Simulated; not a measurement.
## Cu$_{32}$O$_{15}$ (charge +1): geometry relaxation (part 1 of 3)

System: Cu$_{32}$O$_{15}$ (defect cell, 47 atoms in the cell, total charge +1).
Method: DFT, PBEsol, PAW, plane waves.

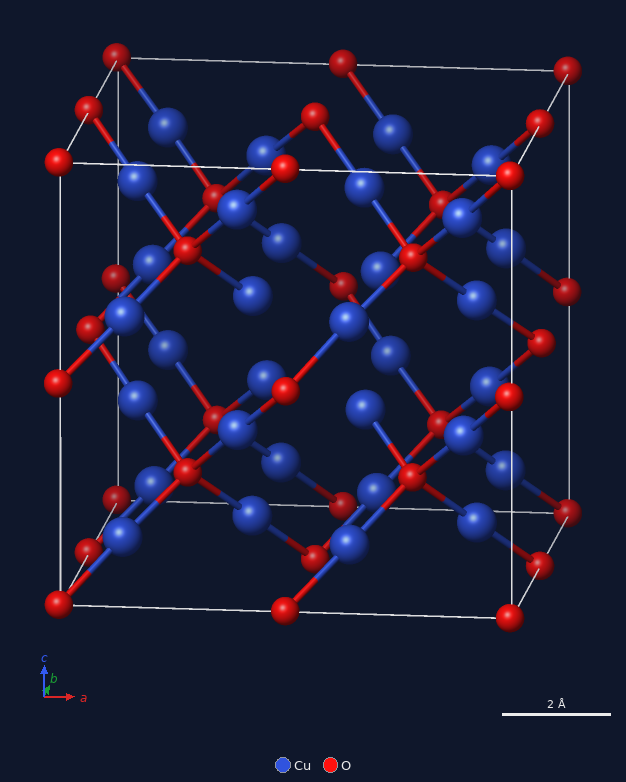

Fig. 1: The structure as given in the input (ball-and-stick view of the cell of the calculation, seen at an oblique angle). Near neighbours in the crystal (not all of them lie inside the picture): Cu has 2 O at 1.76 to 1.89 Å; Cu has 1 O at 1.77 to 1.87 Å; O has 4 Cu at 1.76 to 1.89 Å.

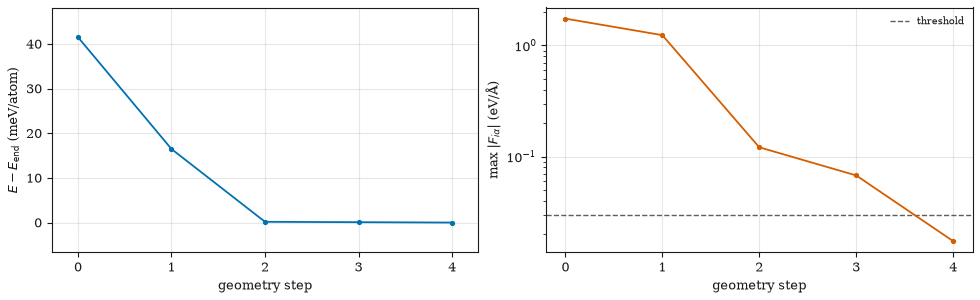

Fig. 2: Progress of the relaxation, step by step (the first geometry is step 0 here and step 1 in the log).

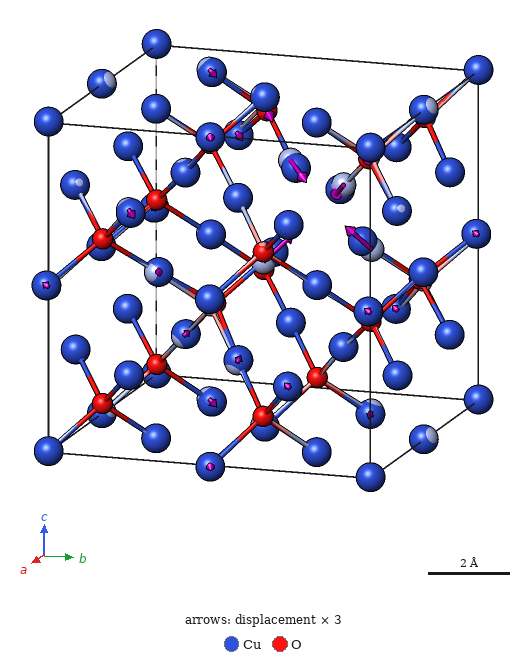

Fig. 3: Start (faint) and end (solid) with the displacements as pink arrows, magnified 3 times (ball-and-stick view of the cell of the calculation (origin shifted), seen slightly off an axis). The energy falls by 41.5 meV per atom in 4 geometry steps. The largest force component goes from 1.7 to 0.017 eV/Å. The atom that moves furthest is Cu29 (0.36 Å). By element the largest moves are Cu 0.36 Å, O 0.20 Å. The cell doesn't change. Among the contacts that change: Cu29–O44 1.769 → 1.962 Å, Cu19–O42 1.782 → 1.962 Å, Cu8–O47 1.819 → 1.958 Å, Cu10–O41 1.868 → 1.963 Å. Among the angles that change: Cu18–O41–Cu26 110.0° → 105.2°, Cu13–O35–Cu26 109.1° → 113.9°, Cu16–O34–Cu21 112.3° → 107.7°. (Atoms are counted from 1 in the order of the input.)

The input that produced these results follows, with the program's output.

## Input file
```yaml
crystal:
  lattice:
    - [8.444739, 0.000000, 0.000000]
    - [0.000000, 8.444739, 0.000000]
    - [0.000000, 0.000000, 8.444739]
  atoms:
    - { symbol: Cu, position: [0.121440, 0.126726, 0.127759] }
    - { symbol: Cu, position: [0.126310, 0.123016, 0.627141] }
    - { symbol: Cu, position: [0.128133, 0.624819, 0.125029] }
    - { symbol: Cu, position: [0.124529, 0.624499, 0.625233] }
    - { symbol: Cu, position: [0.624853, 0.125550, 0.126077] }
    - { symbol: Cu, position: [0.623392, 0.128808, 0.628707] }
    - { symbol: Cu, position: [0.622172, 0.618624, 0.125982] }
    - { symbol: Cu, position: [0.629749, 0.624588, 0.625446], spin: 0.25 }
    - { symbol: Cu, position: [0.377127, 0.375817, 0.124520] }
    - { symbol: Cu, position: [0.378425, 0.375643, 0.621064], spin: 0.25 }
    - { symbol: Cu, position: [0.377320, 0.872659, 0.126794] }
    - { symbol: Cu, position: [0.378633, 0.872679, 0.622879] }
    - { symbol: Cu, position: [0.875111, 0.375823, 0.124139] }
    - { symbol: Cu, position: [0.874448, 0.377993, 0.625674] }
    - { symbol: Cu, position: [0.874379, 0.877062, 0.123125] }
    - { symbol: Cu, position: [0.875839, 0.874885, 0.625388] }
    - { symbol: Cu, position: [0.377423, 0.120636, 0.378606] }
    - { symbol: Cu, position: [0.375995, 0.121969, 0.876500] }
    - { symbol: Cu, position: [0.377591, 0.627208, 0.371251], spin: 0.25 }
    - { symbol: Cu, position: [0.376120, 0.625621, 0.879214] }
    - { symbol: Cu, position: [0.877538, 0.127207, 0.379750] }
    - { symbol: Cu, position: [0.874303, 0.126256, 0.871773] }
    - { symbol: Cu, position: [0.872150, 0.620926, 0.373411] }
    - { symbol: Cu, position: [0.875604, 0.625953, 0.872686] }
    - { symbol: Cu, position: [0.123402, 0.375993, 0.377263] }
    - { symbol: Cu, position: [0.123021, 0.374621, 0.873460] }
    - { symbol: Cu, position: [0.126652, 0.874526, 0.373077] }
    - { symbol: Cu, position: [0.126312, 0.873163, 0.876332] }
    - { symbol: Cu, position: [0.628237, 0.374771, 0.372158], spin: 0.25 }
    - { symbol: Cu, position: [0.626203, 0.372401, 0.874265] }
    - { symbol: Cu, position: [0.620250, 0.874552, 0.375384] }
    - { symbol: Cu, position: [0.624650, 0.877764, 0.875050] }
    - { symbol: O, position: [0.996705, 0.999350, 0.001071] }
    - { symbol: O, position: [0.994802, 0.000324, 0.500911] }
    - { symbol: O, position: [0.998910, 0.500820, 0.000264] }
    - { symbol: O, position: [0.002498, 0.499701, 0.504195] }
    - { symbol: O, position: [0.498149, 0.001390, 0.001324] }
    - { symbol: O, position: [0.499254, 0.002061, 0.498187] }
    - { symbol: O, position: [0.500353, 0.500612, 0.000551] }
    - { symbol: O, position: [0.250117, 0.250268, 0.248374] }
    - { symbol: O, position: [0.249894, 0.249799, 0.749740] }
    - { symbol: O, position: [0.251582, 0.744890, 0.249520] }
    - { symbol: O, position: [0.249221, 0.755111, 0.748386] }
    - { symbol: O, position: [0.747982, 0.252177, 0.251618] }
    - { symbol: O, position: [0.749976, 0.251398, 0.748752] }
    - { symbol: O, position: [0.747876, 0.750501, 0.252574] }
    - { symbol: O, position: [0.751766, 0.751820, 0.749316] }
  symmetry: { detect: false }
kpoints:
  mp_grid: { grid: [1, 1, 1], shift: [0.25, 0.25, 0.25] }
hamiltonian:
  xc: pbesol
total_charge: 1
magnetization:
  spin_polarized: true
scf:
  occupations: { method: fermi_dirac, width: 0.01 }
relax:
  f_tol: 0.03
  max_steps: 80
  escape_saddle: false
  adjacent_minimum: "off"
output:
  forces: true
  eigenvalues: true
  populations: true
  charged_corrections: { epsilon: 7.5 }
```

Launch command:
```bash
dft run in.yaml --threads 4 --pin off --max-ram 42750MiB --runs-dir r --events-out ev --progress --plain --backend cuda --devices 0, --max-vram 37GiB
```

## What the program printed
```
Pseudopotentials: kind: paw
Functional definition: PBEsol
  exchange = pbesol_x
  correlation = pbesol_c
Crystal: 47 atoms, lattice volume = 602.225 Å³
Basis set: ecut = 420 eV, 11753 PW (Γ), exchange–correlation on 120×120×120 points (8 copies of the dense FFT grid, shifted against one another)
Bands: 419, of which v1, the nominal top of the filled ones, is band 349 counted from 1 (348 counted from 0)
Symmetry: 1 space group operations
k-points: 1
Non-local potential: Cu, projectors of the file, l = 0: 3, l = 1: 2, l = 2: 3, l = 3: 1
Non-local potential: O, projectors of the file, l = 0: 2, l = 1: 2, l = 2: 1
PAW form: soft (Blöchl's): semilocal exchange-correlation on the pseudo side does not see the compensation charge
PAW frozen core: Cu, regenerated for the run's functional, and the local potential with it (the file was generated under x = pbe(κ = 0.804, μ = 0.2195149727645171), c = pbe(β = 0.06672455060314922))
PAW frozen core: O, regenerated for the run's functional, and the local potential with it (the file was generated under x = pbe(κ = 0.804, μ = 0.2195149727645171), c = pbe(β = 0.06672455060314922))
PAW one-centre angular grid: Cu, 590 points (default); XC on 64 Gauss nodes
PAW one-centre angular grid: O, 110 points (default); XC on 64 Gauss nodes
Initial density: superposition of atomic densities (chi_scale 0.1, normalization cell, long waves kept (reshape's long-wave potential 0.44 eV rms))
Starting moments: Σ|m| = 1 μB on 4 of 47 sites
Initial wavefunctions: pseudopotential atomic-orbital guess
Functional: x = pbesol(κ = 0.804, μ = 0.12345679012345678), c = pbesol(β = 0.046)
SCF iter   1: F=—  HF=-219244.950716 eV  |F-HF|=—  |Δ(HF+E_count)|=         —  Δρ=4.60e-2 (↑4.37e-2 ↓4.60e-2)  dr2=4.51e1  dr2_m=4.50e-1  M=0.049 μB ∫|m|=0.176 μB  β_m=0.30  ethr=3.10e-3  ⟨swp⟩=4.0  Hψ=2482  notcnv=0  defer=70
preconditioner: auto → Kerker (q_TF=auto, 2.796 Å⁻¹)  [metal: Δε(μ)=0.002 eV  Ē_g=9.674 eV  σ=0.010 eV  W_gap=0.05  n_scr=250 (ndim 8)  ℏωp=31.8 eV  f_vac=0.002  D(μ)=49.88/eV (n_scr^D=618)]
spin=Collinear: Kerker preconditioning applied to the charge; magnetization (m = ρ↑ − ρ↓) channel mixes plain (no charge-response kernel on spin).
SCF iter   2: F=—  HF=-219241.889676 eV  |F-HF|=—  |Δ(HF+E_count)|=    3.06e0  Δρ=2.36e-2 (↑2.36e-2 ↓2.22e-2)  dr2=1.56e1  dr2_m=2.26e-1  M=0.089 μB ∫|m|=0.199 μB  β_m=0.30  ethr=3.10e-3  ⟨swp⟩=3.0  Hψ=1396  notcnv=0  defer=132
SCF iter   3: F=—  HF=-219241.370214 eV  |F-HF|=—  |Δ(HF+E_count)|=   5.19e-1  Δρ=1.50e-2 (↑1.37e-2 ↓1.50e-2)  dr2=8.74e0  dr2_m=1.24e-1  M=0.115 μB ∫|m|=0.199 μB  β_m=0.30  ethr=2.24e-3  ⟨swp⟩=2.0  Hψ=1049  notcnv=0  defer=132
SCF iter   4: F=—  HF=-219241.032512 eV  |F-HF|=—  |Δ(HF+E_count)|=   3.38e-1  Δρ=8.92e-3 (↑8.92e-3 ↓8.44e-3)  dr2=4.51e0  dr2_m=6.62e-2  M=0.168 μB ∫|m|=0.230 μB  β_m=0.30  ethr=1.25e-3  ⟨swp⟩=2.0  Hψ=853  notcnv=0  defer=132
SCF iter   5: F=—  HF=-219239.860959 eV  |F-HF|=—  |Δ(HF+E_count)|=    1.17e0  Δρ=9.46e-3 (↑9.46e-3 ↓8.52e-3)  dr2=1.07e0  dr2_m=3.23e-2  M=0.262 μB ∫|m|=0.311 μB  β_m=0.30  ethr=6.47e-4  ⟨swp⟩=2.5  Hψ=1047  notcnv=0  defer=132
SCF iter   6: F=—  HF=-219239.959942 eV  |F-HF|=—  |Δ(HF+E_count)|=   9.90e-2  Δρ=7.19e-3 (↑7.19e-3 ↓6.10e-3)  dr2=6.26e-1  dr2_m=1.86e-2  M=0.316 μB ∫|m|=0.355 μB  β_m=0.30  ethr=1.53e-4  ⟨swp⟩=2.0  Hψ=992  notcnv=0  defer=132
SCF iter   7: F=—  HF=-219240.192621 eV  |F-HF|=—  |Δ(HF+E_count)|=   2.33e-1  Δρ=3.26e-3 (↑3.26e-3 ↓2.23e-3)  dr2=2.66e-1  dr2_m=1.19e-2  M=0.378 μB ∫|m|=0.414 μB  β_m=0.30  ethr=8.98e-5  ⟨swp⟩=2.0  Hψ=1031  notcnv=0  defer=132
Mixer restart at iter 7: flushing history
spin-set hold released at iteration 7 (site moments contracting): the magnetisation degrees of freedom join the quasi-Newton model from the next iteration; the mixer history was flushed
SCF iter   8: F=—  HF=-219240.179970 eV  |F-HF|=—  |Δ(HF+E_count)|=   1.27e-2  Δρ=2.03e-3 (↑2.03e-3 ↓1.95e-3)  dr2=1.98e-1  dr2_m=8.10e-3  M=0.450 μB ∫|m|=0.483 μB  β_m=0.54  ethr=3.82e-5  ⟨swp⟩=2.0  Hψ=714  notcnv=0  defer=132
SCF iter   9: F=—  HF=-219240.171334 eV  |F-HF|=—  |Δ(HF+E_count)|=   8.64e-3  Δρ=2.55e-3 (↑2.55e-3 ↓1.81e-3)  dr2=1.59e-1  dr2_m=5.14e-3  M=0.626 μB ∫|m|=0.660 μB  β_m=0.51  ethr=2.84e-5  ⟨swp⟩=3.0  Hψ=1036  notcnv=0  defer=132
SCF iter  10: F=—  HF=-219240.158875 eV  |F-HF|=—  |Δ(HF+E_count)|=   1.25e-2  Δρ=1.38e-3 (↑8.87e-4 ↓1.38e-3)  dr2=5.81e-2  dr2_m=3.80e-3  M=0.802 μB ∫|m|=0.848 μB  β_m=0.69  ethr=2.27e-5  ⟨swp⟩=2.5  Hψ=1035  notcnv=0  defer=132
SCF iter  11: F=—  HF=-219240.179377 eV  |F-HF|=—  |Δ(HF+E_count)|=   2.05e-2  Δρ=3.13e-3 (↑2.32e-3 ↓3.13e-3)  dr2=1.60e-1  dr2_m=1.66e-3  M=0.932 μB ∫|m|=1.019 μB  β_m=0.22  ethr=8.34e-6  ⟨swp⟩=3.0  Hψ=1420  notcnv=0  defer=132  recentre
SCF iter  12: F=—  HF=-219240.167790 eV  |F-HF|=—  |Δ(HF+E_count)|=   1.16e-2  Δρ=7.68e-4 (↑5.30e-4 ↓7.68e-4)  dr2=2.11e-2  dr2_m=1.23e-3  M=0.906 μB ∫|m|=0.979 μB  β_m=0.45  ethr=8.34e-6  ⟨swp⟩=3.0  Hψ=1420  notcnv=0  defer=132
SCF iter  13: F=—  HF=-219240.126811 eV  |F-HF|=—  |Δ(HF+E_count)|=   4.10e-2  Δρ=4.90e-4 (↑3.40e-4 ↓4.90e-4)  dr2=3.30e-3  dr2_m=2.82e-4  M=0.962 μB ∫|m|=1.076 μB  β_m=0.45  ethr=3.03e-6  ⟨swp⟩=3.0  Hψ=1064  notcnv=0  defer=127
SCF iter  14: F=—  HF=-219240.127928 eV  |F-HF|=—  |Δ(HF+E_count)|=   1.12e-3  Δρ=3.94e-4 (↑1.98e-4 ↓3.94e-4)  dr2=2.03e-3  dr2_m=2.70e-4  M=0.959 μB ∫|m|=1.071 μB  β_m=0.56  ethr=4.73e-7  ⟨swp⟩=2.0  Hψ=1362  notcnv=0  defer=127
SCF iter  15: F=—  HF=-219240.128067 eV  |F-HF|=—  |Δ(HF+E_count)|=   1.39e-4  Δρ=2.32e-4 (↑1.98e-4 ↓2.32e-4)  dr2=1.80e-3  dr2_m=2.26e-5  M=0.946 μB ∫|m|=1.053 μB  β_m=0.51  ethr=2.91e-7  ⟨swp⟩=2.0  Hψ=1193  notcnv=0  defer=127
SCF iter  16: F=—  HF=-219240.127918 eV  |F-HF|=—  |Δ(HF+E_count)|=   1.49e-4  Δρ=1.54e-4 (↑1.45e-4 ↓1.54e-4)  dr2=5.63e-4  dr2_m=1.03e-5  M=0.948 μB ∫|m|=1.056 μB  β_m=0.42  ethr=2.58e-7  ⟨swp⟩=2.0  Hψ=1071  notcnv=0  defer=127
SCF iter  17: F=—  HF=-219240.126848 eV  |F-HF|=—  |Δ(HF+E_count)|=   1.07e-3  Δρ=5.97e-5 (↑5.97e-5 ↓4.14e-5)  dr2=8.69e-5  dr2_m=5.64e-6  M=0.950 μB ∫|m|=1.061 μB  β_m=0.50  ethr=8.08e-8  ⟨swp⟩=3.0  Hψ=1212  notcnv=0  defer=122
SCF iter  18: F=—  HF=-219240.127825 eV  |F-HF|=—  |Δ(HF+E_count)|=   9.77e-4  Δρ=5.18e-5 (↑5.18e-5 ↓4.86e-5)  dr2=6.26e-5  dr2_m=1.42e-6  M=0.949 μB ∫|m|=1.059 μB  β_m=0.42  ethr=1.25e-8  ⟨swp⟩=2.0  Hψ=1034  notcnv=0  defer=122
SCF iter  19: F=—  HF=-219240.127820 eV  |F-HF|=—  |Δ(HF+E_count)|=   4.38e-6  Δρ=2.99e-5 (↑2.99e-5 ↓2.72e-5)  dr2=3.20e-5  dr2_m=6.48e-7  M=0.949 μB ∫|m|=1.059 μB  β_m=0.38  ethr=8.98e-9  ⟨swp⟩=2.0  Hψ=1037  notcnv=0  defer=122
SCF iter  20: F=-219240.127805 eV  HF=-219240.127817 eV  |F-HF|=1.18e-5  |Δ(HF+E_count)|=   3.43e-6  Δρ=1.26e-5 (↑1.25e-5 ↓1.26e-5)  dr2=1.27e-5  dr2_m=1.22e-7  M=0.949 μB ∫|m|=1.057 μB  ethr=3.23e-9  ⟨swp⟩=9.0  Hψ=3046  notcnv=0
relax step   1: F+E_penalty+E_count = -219240.12780510 eV  Δ(F+E_penalty+E_count) = +0.000e0 eV  max|allowed force component| = 1.745e0 eV/Å  Δτ_max = 0.0000 Å  (20 SCF iters, dr2 threshold 2.25e-5 eV, accepted)
Initial density: handed on by an earlier stage of this run
Starting moments: Σ|m| = 1 μB on 4 of 47 sites; this step starts from the density that it was given
Initial wavefunctions: those handed on with the density
preconditioner: auto → Resta (q_TF=auto, 2.796 Å⁻¹)  ε∞=11.4  [insulator: Δε(μ)=0.073 eV  Ē_g=9.834 eV  σ=0.010 eV  W_gap=0.95  n_scr=250 (ndim 8)  ℏωp=31.8 eV  f_vac=0.014  D(μ)=4.91/eV (n_scr^D=18)  ε∞_Penn≈11.4]
spin=Collinear: Resta preconditioning applied to the charge; magnetization (m = ρ↑ − ρ↓) channel mixes plain (no charge-response kernel on spin).
relax step   2: F+E_penalty+E_count = -219241.30478439 eV  Δ(F+E_penalty+E_count) = -1.177e0 eV  max|allowed force component| = 1.239e0 eV/Å  Δτ_max = 0.1531 Å  (10 SCF iters, dr2 threshold 1.00e-4 eV, accepted)
preconditioner: auto → Resta (q_TF=auto, 2.796 Å⁻¹)  ε∞=11.5  [insulator: Δε(μ)=0.077 eV  Ē_g=9.816 eV  σ=0.010 eV  W_gap=0.96  n_scr=250 (ndim 8)  ℏωp=31.8 eV  f_vac=0.016  D(μ)=4.10/eV (n_scr^D=18)  ε∞_Penn≈11.5]
spin=Collinear: Resta preconditioning applied to the charge; magnetization (m = ρ↑ − ρ↓) channel mixes plain (no charge-response kernel on spin).
relax step   3: F+E_penalty+E_count = -219242.07066075 eV  Δ(F+E_penalty+E_count) = -7.659e-1 eV  max|allowed force component| = 1.210e-1 eV/Å  Δτ_max = 0.1907 Å  (10 SCF iters, dr2 threshold 9.59e-5 eV, accepted)
preconditioner: auto → Resta (q_TF=auto, 2.796 Å⁻¹)  ε∞=11.5  [insulator: Δε(μ)=0.080 eV  Ē_g=9.819 eV  σ=0.010 eV  W_gap=0.96  n_scr=250 (ndim 8)  ℏωp=31.8 eV  f_vac=0.016  D(μ)=3.54/eV (n_scr^D=6)  ε∞_Penn≈11.5]
spin=Collinear: Resta preconditioning applied to the charge; magnetization (m = ρ↑ − ρ↓) channel mixes plain (no charge-response kernel on spin).
SCF iter   8: F=—  HF=-219242.074608 eV  |F-HF|=—  |Δ(HF+E_count)|=   7.27e-6  Δρ=2.15e-5 (↑1.79e-5 ↓2.15e-5)  dr2=8.43e-6  dr2_m=1.18e-7  M=0.965 μB ∫|m|=1.083 μB  β_m=0.53  ethr=7.44e-9  ⟨swp⟩=2.0  Hψ=1026  notcnv=0  defer=132
SCF iter   9: F=—  HF=-219242.074609 eV  |F-HF|=—  |Δ(HF+E_count)|=   1.31e-6  Δρ=2.37e-5 (↑2.11e-5 ↓2.37e-5)  dr2=9.11e-6  dr2_m=3.78e-8  M=0.965 μB ∫|m|=1.083 μB  β_m=0.48  ethr=1.21e-9  ⟨swp⟩=2.0  Hψ=1397  notcnv=0  defer=132
SCF iter  10: F=—  HF=-219242.074608 eV  |F-HF|=—  |Δ(HF+E_count)|=   6.74e-7  Δρ=1.07e-5 (↑8.52e-6 ↓1.07e-5)  dr2=1.99e-6  dr2_m=1.63e-8  M=0.965 μB ∫|m|=1.083 μB  β_m=0.46  ethr=1.21e-9  ⟨swp⟩=2.0  Hψ=1303  notcnv=0  defer=132
SCF iter  11: F=-219242.074608 eV  HF=-219242.074608 eV  |F-HF|=4.83e-7  |Δ(HF+E_count)|=   1.52e-7  Δρ=5.49e-6 (↑4.74e-6 ↓5.49e-6)  dr2=4.74e-7  dr2_m=4.52e-9  M=0.965 μB ∫|m|=1.083 μB  ethr=1.31e-10  ⟨swp⟩=8.0  Hψ=3056  notcnv=0
SCF 4 converged in 11 iterations: F = -219242.074608 eV  dr2 = 4.74e-7
  greatest PAW one-centre occupation: 1.000 electrons in one spin orbital (limit 2), on the Cu atom at site 18 (counted from 0), in its partial waves of l = 0
relax step   4: F+E_penalty+E_count = -219242.07460762 eV  Δ(F+E_penalty+E_count) = -3.947e-3 eV  max|allowed force component| = 6.754e-2 eV/Å  Δτ_max = 0.0628 Å  (11 SCF iters, dr2 threshold 9.16e-7 eV, accepted)
```

Time and hardware: the PBEsol relaxation behind this (47 atoms in its input) took 8.8 s on one NVIDIA H100 GPU, with 4 threads of AMD EPYC 7R13. The host was shared with other jobs. The program was a development build.
